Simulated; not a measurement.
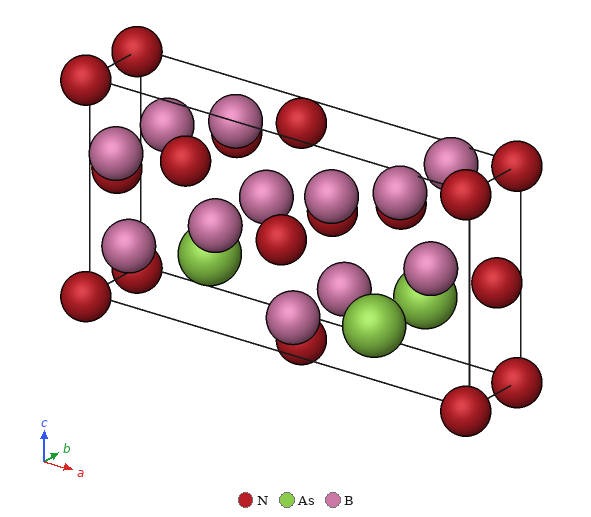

Spheres-only drawing of the structure, looking slightly off an axis. One conventional unit cell is framed, with atoms on its boundary repeated.

B$_{4}$AsN$_{3}$, space group Cm (No. 8), a = 9.222 Å, b = 2.775 Å, c = 4.880 Å, α = 90.00°, β = 100.36°, γ = 90.00°. It goes back to a structure type filled with these elements by a generator (whether the compound takes this form wasn't checked). Earlier steps of the study, as a rule a relaxation of our own, may have changed the cell and positions, so they can lie some per cent off the listed ones. The program was used for an electronic-structure calculation on it.

This one geometry was computed with an electronic-structure code (DFT, plane waves, PAW) at four levels of theory: PBE, r2SCAN, HSE06 and PBE with spin-orbit coupling. It was relaxed beforehand with r2SCAN.

Q: Which level gives the highest pressure at this volume, and what does that say about its equilibrium volume?

A: Highest: PBE (3.2 GPa) and PBE with spin-orbit coupling (3.2 GPa), which points to the largest equilibrium volume. Lowest, with the smallest volume: HSE06 (-3.4 GPa). Levels within 0.5 GPa of each other can't be told apart.

Q: How does the band gap change with the level of theory?

A: PBE: a gap of 0.06 eV, indirect; PBE with spin-orbit coupling: a gap of 0.06 eV, indirect; r2SCAN: a gap of 0.31 eV, indirect; HSE06: a gap of 0.87 eV, indirect.

Q: Collect the results in a table.

A:
| level | cutoff (eV) | k-mesh of the run's cell | gap (eV) | pressure (GPa) |
| --- | --- | --- | --- | --- |
| PBE | 420 | 10×10×6 | 0.06 | 3.2 |
| r2SCAN | 500 | 10×10×6 | 0.31 | 0.0 |
| HSE06 | 420 | 6×6×4 | 0.87 | -3.4 |
| PBE with spin-orbit coupling | 420 | 10×10×6 | 0.06 | 3.2 |

Gaps are taken on the k-mesh, the band path or extra points of each run.

Time and hardware: 4 timed runs behind this (inputs of 8 atoms) took 13 s to 2.2 min of wall time each, on 4 threads of Arm Neoverse V1. Of these: PBE band structure, 13 s; r2SCAN single point, 22 s; HSE06 single point, 2.2 min. Launch command: `dft run input.yaml --threads 4 --pin off --max-ram 6451MiB --backend cpu --events-out ev --progress --plain --runs-dir out`. The times give a sense of scale, and aren't a controlled comparison. The hosts were shared with other jobs. The program was a development build.
